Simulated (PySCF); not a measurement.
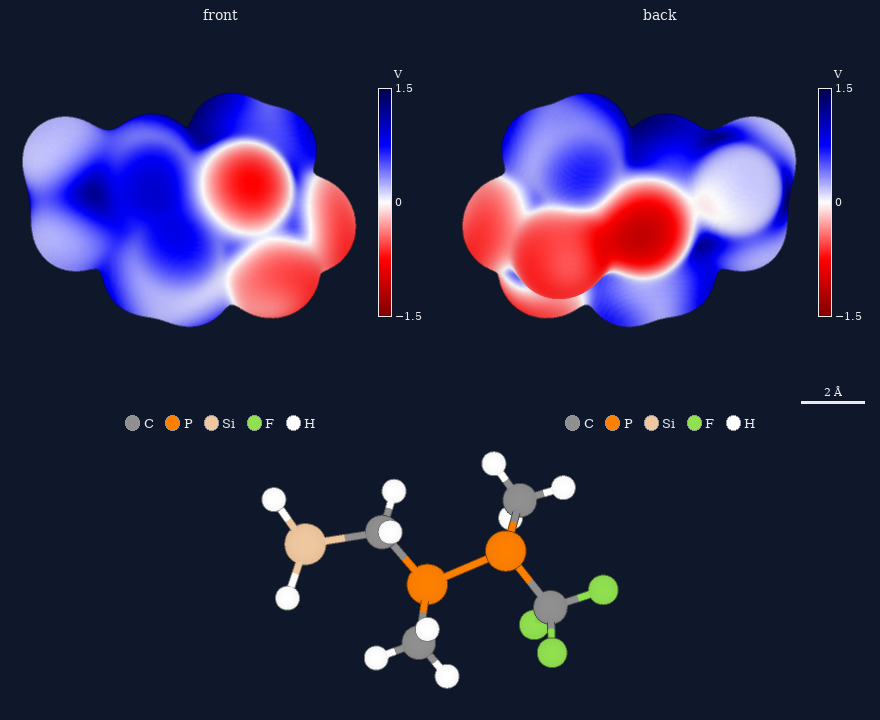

C₄H₁₁F₃P₂Si. The electrostatic potential painted on the density surface at 0.002 e/bohr³, seen from the front and from behind; the colour scale runs from red (negative) to blue (positive). The bare structure is drawn below in the same view.

Geometry: GFN2-xTB.

The calculation used PBE0/pcSseg-1, SCF density, gas phase, non-relativistic (PySCF 2.14.0).

Input

```
{"job": {"kind": "nmr", "xc": "PBE0", "basis": "pcSseg-1"}, "charge": 0, "multiplicity": 1}
C      0.824859     1.401168    -1.241115
P      0.192673    -0.200918    -0.567407
C      1.465405    -0.485376     0.752264
Si     3.074955    -1.215145     0.039243
P     -1.321705     0.628974     0.794870
C     -2.128062    -0.966104     1.261831
C     -2.552467     1.030025    -0.569049
F     -3.800302     1.101093    -0.076914
F     -2.594857     0.133678    -1.569737
F     -2.297363     2.219532    -1.134575
H      0.113859     1.794316    -1.965964
H      0.976625     2.132762    -0.448429
H      1.768060     1.212658    -1.750663
H      1.651996     0.445115     1.290397
H      1.043483    -1.200175     1.461622
H      3.982189    -1.454720     1.163046
H      2.753583    -2.461071    -0.654347
H      3.690417    -0.268284    -0.892708
H     -1.506425    -1.459905     2.006800
H     -2.245480    -1.615878     0.394161
H     -3.100363    -0.754799     1.706201
```

Launched as:

```sh
OMP_NUM_THREADS=1 python probes_run.py task.json out
```

Q: Which sites attract a positive test charge, and which a negative one?

A: A positive charge is drawn to the negative regions and a negative charge to the positive ones. The most negative region (about −1.1 V) lies over P2, the most positive (about +1.3 V) over Si4, H15 and H19.

Q: What dipole moment does the calculation give?

A: Its dipole moment is 2.44 D.

Time and hardware: the PBE0/pcSseg-1 NMR shielding run behind this (21 atoms in its input) took 2 min of wall time on one thread of Arm Neoverse N1, with a peak memory of 1.2 GiB. The host was shared with other jobs.
